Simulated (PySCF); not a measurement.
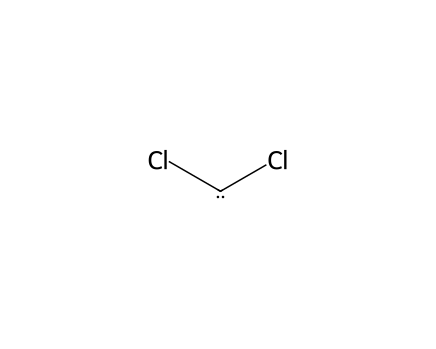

Question: Transcribe the drawing into SMILES.

Answer: Cl[C]Cl

Question: What is the molecular formula?

Answer: CCl2.

Question: An optimisation with PBE0-D3(BJ)/def2-SVP gave a structure of which point group?

Answer: C2v.

The parts below concern this one geometry. Atoms keep their numbers from picture to picture. The computed structure is the end point of a PBE0-D3(BJ)/def2-SVP optimisation. No frequency run is at hand to confirm it as a minimum.

### Geometry

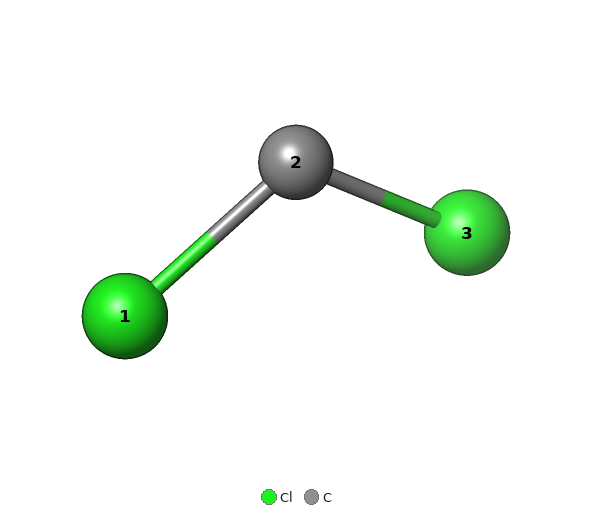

The atoms are numbered. No frequency run is at hand to confirm it as a minimum.

Question: Describe the coordination of atom 2.

Answer: C2 has 2 neighbours (Cl1 at 1.72, Cl3 at 1.72 Å); the arrangement is bent.

### Quadrupole coupling

No frequency run is at hand to confirm it as a minimum. Electric field gradients from the ground-state density, PBE0/pcSseg-1 in cyclohexane (IEF-PCM) (PySCF 2.14.0), non-relativistic apart from any core potentials.

Give the largest field-gradient component, the quadrupole coupling constant and the asymmetry for 35Cl at Cl1 (Q = −81.7 mb).

```tsv
atom	V_zz (a.u.)	e²qQ/h (MHz)	η
Cl1	2.836	−54.4	0.85
```

### Charges

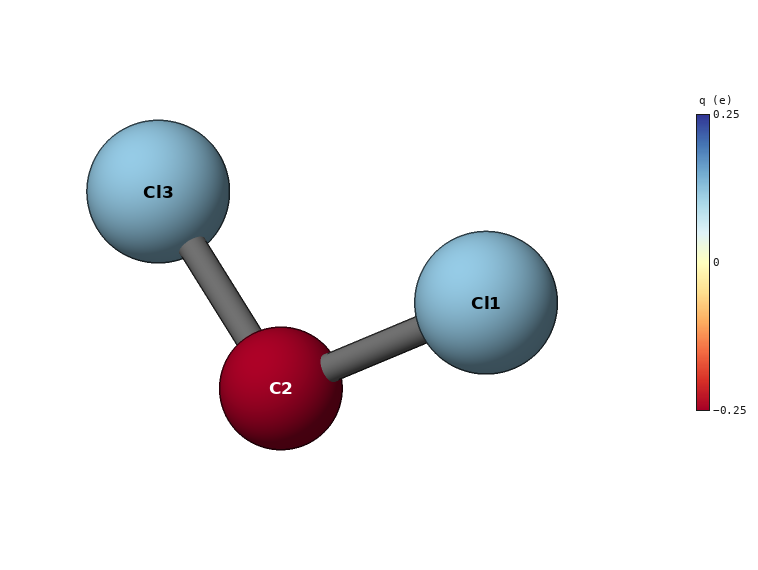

Atoms are coloured by their ESP-fitted charges. No frequency run is at hand to confirm it as a minimum. Method: PBE0/pcSseg-1 in cyclohexane (IEF-PCM) (PySCF 2.14.0).

List the ESP-fitted charges.

```
atom  value (e)
 Cl1       0.12
  C2      −0.25
 Cl3       0.12
```

### Dipole moment

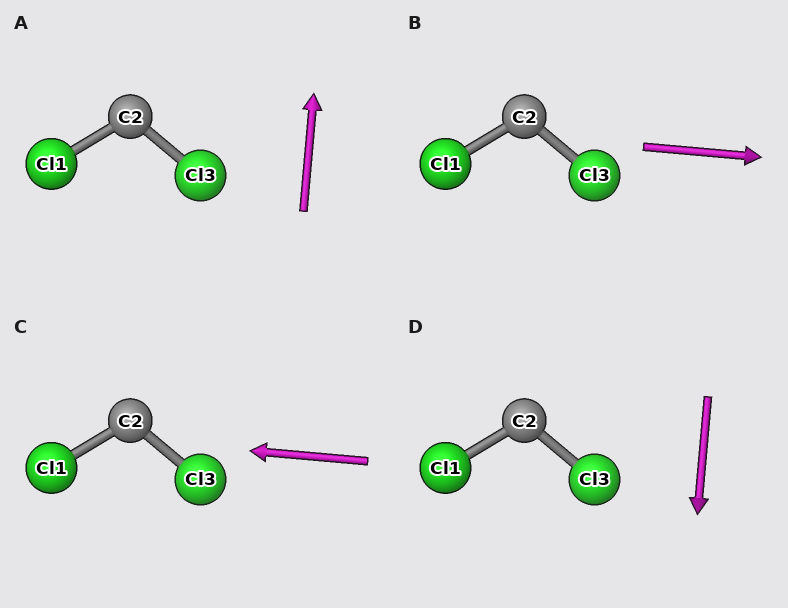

The same molecule four times, each with an arrow. No frequency run is at hand to confirm it as a minimum. Properties computed with PBE0/pcSseg-1 in tetrahydrofuran (IEF-PCM) (PySCF 2.14.0).

Question: Which arrow points along the dipole moment, from the negative to the positive end?

Answer: D. The dipole moment is 1.44 D; it points from the side of C2 to the side of Cl1, Cl3 (the outermost atoms at the two ends).

### NMR shielding

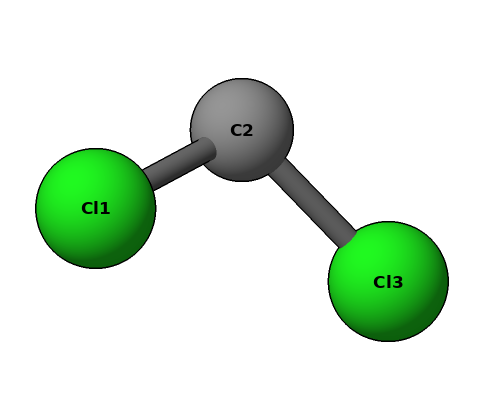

No frequency run is at hand to confirm it as a minimum. Method: GIAO PBE0/pcSseg-1 NMR shielding, non-relativistic, IEF-PCM tetrahydrofuran (PySCF 2.14.0). Principal shieldings σ11 ≤ σ22 ≤ σ33, span Ω = σ33 − σ11, skew κ = 3(σiso − σ22)/Ω.

Give the shielding tensors of the Cl atoms.

```
    atom      σ11   σ22    σ33    σiso       Ω      κ
Cl1, Cl3  −1460.6  74.5  546.3  −279.9  2007.0  −0.53
```

Shieldings and span in ppm.

Wall times with 3 atoms in the input: PBE0/pcSseg-1 NMR shielding (2 runs), 1.2 to 2.5 s each; PBE0-D3(BJ)/def2-SVP geometry optimisation, 2.1 s. They ran on one thread of AMD EPYC 7B13. The times give a sense of scale, and aren't a controlled comparison. The hosts were shared, so the times are rough.
